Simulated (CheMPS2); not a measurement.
# GeH3O (SMILES [O][GeH3]) at DMRG/ANO-RCC-MB

Aim: the vertical ionisation energy of GeH3O at DMRG/ANO-RCC-MB, from 2 runs. 

Program for the calculation: CheMPS2 1.8.12.

4 further runs of the same task are left out: 4 set aside as unsound or not needed.

## 1. The system as given

GeH3O: 5 atoms, total charge 0, spin state doublet. SMILES: `[O][GeH3]`. Geometry: relaxed at PBE0-D4/def2-TZVP.

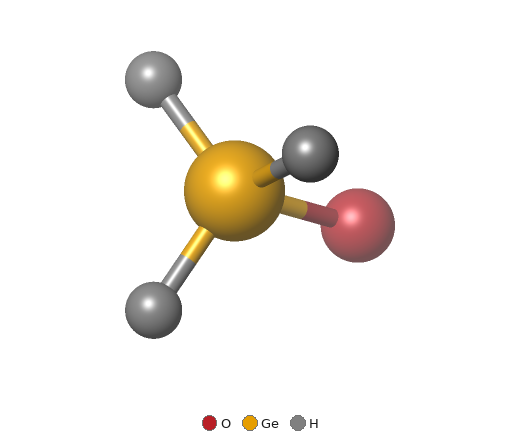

Viewed from a chosen angle; oxygen red, germanium amber, hydrogen grey.

## 2. A single-point energy at DMRG/ANO-RCC-MB

The input, prepare.py:

```python
from pyscf import ao2mo, cc, dft, gto, mcscf, mp, scf
from pyscf.tools import fcidump

geom = """
O     -1.443900     0.418600     0.777300
Ge     0.072300    -0.056300    -0.056900
H     -0.162200    -0.091200    -1.574700
H      0.548000    -1.418100     0.471500
H      1.035700     1.073400     0.341400
"""
mol = gto.M(
    atom=geom,
    basis="ano-rcc-mb",
    spin=1,
    verbose=3,
    max_memory=2000,
)
print("basis functions                = %d" % (mol.nao))
mf = scf.ROHF(mol)
mf.conv_tol = 1e-10
mf.max_cycle = 200
mf.kernel()
if not mf.converged:
    mf = mf.newton().run(mf.mo_coeff, mf.mo_occ)
print("SCF energy                     = %.10f" % (mf.e_tot))
# single-reference ladder for comparison
ref = scf.UHF(mol).run(mf.make_rdm1(), conv_tol=1e-10)
pt = mp.MP2(ref, frozen=10).run()
mycc = cc.CCSD(ref, frozen=10)
mycc.max_cycle = 150
mycc.kernel()
print("E(MP2)                         = %.10f" % (pt.e_tot))
if mycc.converged:
    print("CCSD total energy              = %.10f" % (mycc.e_tot))
    print("CCSD(T) total energy           = %.10f" % (mycc.e_tot + mycc.ccsd_t()))
# a few density functionals on the same geometry and basis
ks = dft.UKS(mol, xc="hse06").set(conv_tol=1e-9, verbose=3).run(mf.make_rdm1())
if ks.converged:
    print(f"E(HSE06)                       = {ks.e_tot:.8f}")
ks = dft.UKS(mol, xc="m06l").set(conv_tol=1e-9, verbose=3).run(mf.make_rdm1())
if ks.converged:
    print(f"E(M06-L)                       = {ks.e_tot:.8f}")
ks = dft.UKS(mol, xc="lda,vwn5").set(conv_tol=1e-9, verbose=3).run(mf.make_rdm1())
if ks.converged:
    print("E(SVWN5)                       = %.8f" % (ks.e_tot))
# natural orbitals of MP2 give a compact matrix product state
occ_no, mo = mcscf.addons.make_natural_orbitals(mp.MP2(mf.to_uhf(), frozen=10).run())
mf.mo_coeff = mo
# write the integrals of the correlated orbitals
cas = mcscf.CASCI(mf, 16, 23)
h1, ecore = cas.get_h1eff()
fcidump.from_integrals("FCIDUMP", h1, cas.get_h2eff(), 16, 23, nuc=ecore, ms=1)
```

The input, chemps2.input:

```
FCIDUMP = FCIDUMP
GROUP = 0
MULTIPLICITY = 2
NELECTRONS = 23
IRREP = 0
EXCITATION = 0
SWEEP_STATES = 50, 100, 100
SWEEP_ENERGY_CONV = 1e-04, 1e-04, 1e-06
SWEEP_MAX_SWEEPS = 3, 2, 6
SWEEP_NOISE_PREFAC = 0.05, 0.005, 0.0
SWEEP_DVDSON_RTOL = 3e-04, 3e-04, 3e-05
NOCC = 0
NACT = 16
NVIR = 0
MOLCAS_FIEDLER = TRUE
PRINT_CORR = TRUE
TMP_FOLDER = .
```

Started as:

```
$ python prepare.py && chemps2 --file=chemps2.input
```

Log:

```text
$ python prepare.py
basis functions                = 26
converged SCF energy = -2138.5381223716
SCF energy                     = -2138.5381223716
converged SCF energy = -2138.53925242697  <S^2> = 0.75793111  2S+1 = 2.0079154
E(UMP2) = -2138.58955192021  E_corr = -0.0502994932454095
E(SCS-UMP2) = -2138.59627107856  E_corr = -0.0570186515925508
E(UCCSD) = -2138.612891623766  E_corr = -0.07363919679877462
E(MP2)                         = -2138.5895519202
CCSD total energy              = -2138.6128916238
UCCSD(T) correction = -0.00148170060131608
CCSD(T) total energy           = -2138.6143733244
converged SCF energy = -2140.31174006953  <S^2> = 0.75249001  2S+1 = 2.0024885
E(HSE06)                       = -2140.31174007
converged SCF energy = -2140.56444145179  <S^2> = 0.75305864  2S+1 = 2.0030563
E(M06-L)                       = -2140.56444145

WARN: HOMO -0.211791968543935 >= LUMO -0.211636261565325

WARN: HOMO -0.267795044706992 >= LUMO -0.267541695161852

WARN: HOMO -0.228512924354664 >= LUMO -0.227799562246593

WARN: HOMO -0.228844480205367 >= LUMO -0.228271587863133

WARN: HOMO -0.228627286094202 >= LUMO -0.228174221593908

WARN: HOMO -0.228538059003345 >= LUMO -0.228230804981311

WARN: HOMO -0.228677371436542 >= LUMO -0.228569416779539

WARN: HOMO -0.228660306227703 >= LUMO -0.228588219132515

WARN: HOMO -0.228679833296373 >= LUMO -0.228639363529695

WARN: HOMO -0.228666455992488 >= LUMO -0.228638258052426

WARN: HOMO -0.22864971595237 >= LUMO -0.228630106420177

WARN: HOMO -0.228656213104235 >= LUMO -0.228631146469243

WARN: HOMO -0.228650319617796 >= LUMO -0.228624859656891

WARN: HOMO -0.228664062196835 >= LUMO -0.228657097055103

WARN: HOMO -0.228674359842975 >= LUMO -0.228650948384961

WARN: HOMO -0.228652858562321 >= LUMO -0.228650259586066

WARN: HOMO -0.228660704377755 >= LUMO -0.228635860679789

WARN: HOMO -0.228664101242782 >= LUMO -0.228655156255701

WARN: HOMO -0.228680347048673 >= LUMO -0.228647290948288

WARN: HOMO -0.228644120891606 >= LUMO -0.228643429865947

WARN: HOMO -0.228652883669276 >= LUMO -0.22861738492338

WARN: HOMO -0.22866422023283 >= LUMO -0.228634075305258

WARN: HOMO -0.228664940097741 >= LUMO -0.228635237978333

WARN: HOMO -0.228675856275023 >= LUMO -0.228650453099303

WARN: HOMO -0.228661225086094 >= LUMO -0.228645113366838

WARN: HOMO -0.228658856468726 >= LUMO -0.228648557341813

WARN: HOMO -0.22865470357873 >= LUMO -0.228649345008182

WARN: HOMO -0.228683568686184 >= LUMO -0.228650668433533

WARN: HOMO -0.228682871092048 >= LUMO -0.228649294637209

WARN: HOMO -0.228681424136599 >= LUMO -0.228659390986781

WARN: HOMO -0.228674802392136 >= LUMO -0.228661988209788

WARN: HOMO -0.228662297853269 >= LUMO -0.228651452141054

WARN: HOMO -0.228660982009166 >= LUMO -0.228648930455326

WARN: HOMO -0.228661291433699 >= LUMO -0.22864743342078

WARN: HOMO -0.228691273526052 >= LUMO -0.228654524498699

WARN: HOMO -0.228655112016314 >= LUMO -0.22863708733715

WARN: HOMO -0.228654322005665 >= LUMO -0.228642888517821

WARN: HOMO -0.228672084655284 >= LUMO -0.228657559182455

WARN: HOMO -0.22868490888561 >= LUMO -0.228668938415543

WARN: HOMO -0.228692654042451 >= LUMO -0.228658295094114

WARN: HOMO -0.228662087190838 >= LUMO -0.228643843617577

WARN: HOMO -0.228676987238162 >= LUMO -0.228666641334301

WARN: HOMO -0.228667911668356 >= LUMO -0.228639178358437

WARN: HOMO -0.228692228123303 >= LUMO -0.228644834686381

WARN: HOMO -0.228672443481595 >= LUMO -0.228658990662265

WARN: HOMO -0.228687292546101 >= LUMO -0.228656790217538

WARN: HOMO -0.228674359284091 >= LUMO -0.228660991836246

WARN: HOMO -0.228679845687695 >= LUMO -0.228661106634069

SCF not converged.
SCF energy = -2136.77363479064 after 50 cycles  <S^2> = 0.75431286  2S+1 = 2.0043082
E(UMP2) = -2138.58838507631  E_corr = -0.0502627047165801
E(SCS-UMP2) = -2138.59510042305  E_corr = -0.0569780514559384

$ chemps2 --file=chemps2.input

Running chemps2 version 1.8.12 () with the following options:

   FCIDUMP            = FCIDUMP
   GROUP              = c1
   MULTIPLICITY       = 2
   NELECTRONS         = 23
   IRREP              = A
   EXCITATION         = 0
   SWEEP_STATES       = [ 50 ; 100 ; 100 ]
   SWEEP_ENERGY_CONV  = [ 0.0001 ; 0.0001 ; 1e-06 ]
   SWEEP_MAX_SWEEPS   = [ 3 ; 2 ; 6 ]
   SWEEP_NOISE_PREFAC = [ 0.05 ; 0.005 ; 0 ]
   SWEEP_DVDSON_RTOL  = [ 0.0003 ; 0.0003 ; 3e-05 ]
   NOCC               = [ 0 ]
   NACT               = [ 16 ]
   NVIR               = [ 0 ]
   MOLCAS_2RDM        =
   MOLCAS_3RDM        =
   MOLCAS_F4RDM       =
   MOLCAS_FOCK        =
   MOLCAS_FIEDLER     = TRUE
   MOLCAS_MPS         = FALSE
   MOLCAS_STATE_AVG   = FALSE
   PRINT_CORR         = TRUE
   TMP_FOLDER         = .

CheMPS2::Hamiltonian : Reading FCIDUMP file FCIDUMP
CheMPS2::Hamiltonian : Finished reading FCIDUMP file FCIDUMP
   EdmistonRuedenberg::FiedlerGlobal : Cost function at start = 110.99654646027
   EdmistonRuedenberg::FiedlerGlobal : Cost function at end   = 66.2685564754877
   EdmistonRuedenberg::FiedlerGlobal : Reordering = [ 1, 2, 4, 0, 3, 14, 15, 13, 7, 8, 12, 9, 10, 6, 5, 11 ].

   CheMPS2: a spin-adapted implementation of DMRG for ab initio quantum chemistry

   Stats: nIt(DAVIDSON) = 19
Energy at sites (14, 15) is -2122.97088648139
   Stats: nIt(DAVIDSON) = 82
Energy at sites (13, 14) is -2132.0711704965
   Stats: nIt(DAVIDSON) = 185
Energy at sites (12, 13) is -2133.88193218588
[... 25 lines left out ...]
***     Minimum energy           = -2138.08389402947
***     Maximum discarded weight = 0
[... 32 lines left out ...]
***     Minimum energy           = -2138.60006849801
***     Maximum discarded weight = 9.88043122240213e-06
[... 6 lines left out ...]
***     Minimum energy           = -2138.61356350076
***     Maximum discarded weight = 8.60511808606535e-05
[... 5 lines left out ...]
***     Minimum energy           = -2138.61383380418
***     Maximum discarded weight = 9.350733173802e-05
[... 6 lines left out ...]
***     Minimum energy           = -2138.61392605269
***     Maximum discarded weight = 9.72022179876486e-05
[... 5 lines left out ...]
***     Minimum energy           = -2138.61390978855
***     Maximum discarded weight = 9.24239881939991e-05
[... 7 lines left out ...]
***     Maximum discarded weight during the last sweep     = 9.24239881939991e-05
[... 5 lines left out ...]
***     Minimum energy           = -2138.61456202092
***     Maximum discarded weight = 8.06350405332035e-06
[... 5 lines left out ...]
***     Minimum energy           = -2138.61471162622
***     Maximum discarded weight = 3.33020938737672e-05
[... 6 lines left out ...]
***     Minimum energy           = -2138.61478498731
***     Maximum discarded weight = 3.85684972525862e-05
[... 5 lines left out ...]
***     Minimum energy           = -2138.6147913157
***     Maximum discarded weight = 3.87104658011502e-05
[... 7 lines left out ...]
***     Maximum discarded weight during the last sweep     = 3.87104658011502e-05
[... 5 lines left out ...]
***     Minimum energy           = -2138.61479176053
***     Maximum discarded weight = 3.88219739309591e-05
[... 5 lines left out ...]
***     Minimum energy           = -2138.61479202771
***     Maximum discarded weight = 3.88250575031663e-05
[... 6 lines left out ...]
***     Minimum energy encountered during the last sweep   = -2138.61479202771
***     Maximum discarded weight during the last sweep     = 3.88250575031663e-05
******************************************************************
********************************************
***  2-RDM and Correlations calculation  ***
********************************************
   N(N-1)                     = 506
   Double trace of DMRG 2-RDM = 506.000000000001
   Econst + 0.5 * trace(2DM-A * Ham) = -2138.61470364323
   NOON of irrep A = [ 1.99989899551303 , 1.99987855339883 , 1.99987507060633 , 1.99987493808894 , 1.9998707306015 , 1.99868069942141 , 1.99404190365243 , 1.98492099852451 , 1.96596774554155 , 1.96561327383592 , 1.95787505861617 , 1.00176037073403 , 0.0458879482780855 , 0.0306682377784917 , 0.0285699337710849 , 0.0266155416377483 ].
   Single-orbital entropies (Hamiltonian index order is used!) = [ 0.00107488696985242 , 0.00127575199186923 , 0.00129852567270621 , 0.0012951005995393 , 0.00132868348356615 , 0.00902501717051564 , 0.0424891911069048 , 0.0831500184667305 , 0.153655929664896 , 0.136651231686084 , 0.166739119256732 , 0.739266027656372 , 0.188414936356792 , 0.137067810049586 , 0.144088604245398 , 0.126044016461114 ].
   Idistance(0) = 0.909827735398318
   Idistance(1) = 3.0730303563171
   Idistance(2) = 13.5414419245305
***************************************************
***  Timing information 2-RDM and Correlations  ***
***************************************************
***     Elapsed wall time        = 1.339686 seconds
***************************************************
--------------------------------------------------------
Spin correlation function = 4 * ( < S_i^z S_j^z > - < S_i^z > * < S_j^z > )
Hamiltonian index order is used!

   Columns 1 to 8

    0.000091   -0.000001   -0.000001    0.000001   -0.000001   -0.000000   -0.000004   -0.000026
   -0.000001    0.000111   -0.000001   -0.000000   -0.000000   -0.000000   -0.000000   -0.000026
   -0.000001   -0.000001    0.000112   -0.000002   -0.000000   -0.000000   -0.000001   -0.000011
[... 12 lines of this table left out ...]
    0.000001   -0.000034   -0.000028   -0.000006   -0.000044   -0.000018    0.000005    0.000264

   Columns 9 to 16

    0.000001   -0.000001   -0.000003   -0.000001   -0.000026   -0.000019   -0.000009    0.000001
   -0.000002    0.000006    0.000003    0.000000   -0.000017   -0.000010   -0.000020   -0.000034
    0.000007   -0.000004   -0.000000   -0.000000   -0.000010   -0.000045   -0.000015   -0.000028
[... 12 lines of this table left out ...]
    0.000833   -0.001268   -0.000516   -0.001069   -0.003331   -0.002147   -0.005534    0.015392

--------------------------------------------------------
Spin-flip correlation function = < S_i^+ S_j^- > + < S_i^- S_j^+ >
Hamiltonian index order is used!

   Columns 1 to 8

    0.000091   -0.000001   -0.000001    0.000001   -0.000001   -0.000000   -0.000004   -0.000026
   -0.000001    0.000111   -0.000001   -0.000000   -0.000000   -0.000000   -0.000000   -0.000026
   -0.000001   -0.000001    0.000112   -0.000002   -0.000000   -0.000000   -0.000001   -0.000011
[... 12 lines of this table left out ...]
    0.000001   -0.000034   -0.000028   -0.000006   -0.000044   -0.000018    0.000005    0.000264

   Columns 9 to 16

    0.000001   -0.000001   -0.000003   -0.000001   -0.000026   -0.000019   -0.000009    0.000001
   -0.000002    0.000006    0.000003    0.000000   -0.000017   -0.000010   -0.000020   -0.000034
    0.000007   -0.000004   -0.000000   -0.000000   -0.000010   -0.000045   -0.000015   -0.000028
[... 12 lines of this table left out ...]
    0.000833   -0.001268   -0.000516   -0.001069   -0.003331   -0.002147   -0.005534    0.015392

--------------------------------------------------------
Density correlation function = < n_i n_j > - < n_i > * < n_j >
Hamiltonian index order is used!

   Columns 1 to 8

    0.000114    0.000002    0.000003    0.000002    0.000004    0.000000    0.000004    0.000033
    0.000002    0.000134    0.000003    0.000003    0.000003    0.000001    0.000000    0.000030
    0.000003    0.000003    0.000140    0.000004    0.000001    0.000000    0.000001    0.000039
[... 12 lines of this table left out ...]
   -0.000015   -0.000091   -0.000077   -0.000027   -0.000109   -0.000554   -0.000386   -0.005799

   Columns 9 to 16

    0.000008    0.000017    0.000012   -0.000001   -0.000049   -0.000073   -0.000060   -0.000015
    0.000022    0.000018    0.000021   -0.000011   -0.000040   -0.000031   -0.000064   -0.000091
    0.000041    0.000011    0.000002   -0.000002   -0.000033   -0.000111   -0.000023   -0.000077
[... 12 lines of this table left out ...]
   -0.029745   -0.008213   -0.005063   -0.000967    0.004257    0.002846    0.005854    0.038089

--------------------------------------------------------
Singlet diradical correlation function = < d_i,up d_j,down > + < d_i,down d_j,up > - < d_i,up > * < d_j,down > - < d_i,down > * < d_j,up >
Hamiltonian index order is used!

   Columns 1 to 8

   -0.000000    0.000002    0.000002    0.000001    0.000002    0.000000    0.000004    0.000029
    0.000002   -0.000000    0.000002    0.000002    0.000001    0.000001    0.000000    0.000028
    0.000002    0.000002   -0.000000    0.000003    0.000001    0.000000    0.000001    0.000025
[... 12 lines of this table left out ...]
    0.000006    0.000053    0.000047    0.000015    0.000059    0.000101    0.000127    0.001735

   Columns 9 to 16

    0.000003    0.000009    0.000008   -0.000000    0.000030    0.000041    0.000030    0.000006
    0.000012    0.000007    0.000009   -0.000006    0.000023    0.000017    0.000038    0.000053
    0.000017    0.000008    0.000001   -0.000001    0.000019    0.000069    0.000018    0.000047
[... 12 lines of this table left out ...]
    0.003732    0.001925    0.001986   -0.000867    0.003706    0.002473    0.005633   -0.000118

--------------------------------------------------------
Two-orbital mutual information = 0.5 * ( s1(i) + s1(j) - s2(i,j) ) * ( 1 - delta(i,j) )
Hamiltonian index order is used!

   Columns 1 to 8

    0           0.000008    0.000009    0.000007    0.000010    0.000003    0.000019    0.000074
    0.000008    0           0.000009    0.000009    0.000008    0.000003    0.000003    0.000068
    0.000009    0.000009    0           0.000012    0.000004    0.000002    0.000007    0.000071
[... 12 lines of this table left out ...]
    0.000013    0.000153    0.000128    0.000026    0.000190    0.000484    0.000160    0.007300

   Columns 9 to 16

    0.000011    0.000029    0.000021    0.000000    0.000067    0.000133    0.000091    0.000013
    0.000035    0.000028    0.000027    0.000016    0.000046    0.000029    0.000093    0.000153
    0.000063    0.000025    0.000004    0.000001    0.000036    0.000219    0.000025    0.000128
[... 12 lines of this table left out ...]
    0.039768    0.007077    0.004385    0.005991    0.006397    0.004150    0.014029    0

--------------------------------------------------------
```

Wall time 2.3 min (1 thread of Arm Neoverse N1, shared host); peak memory 0.23 GiB.

(Continued in part 2 of 2.)
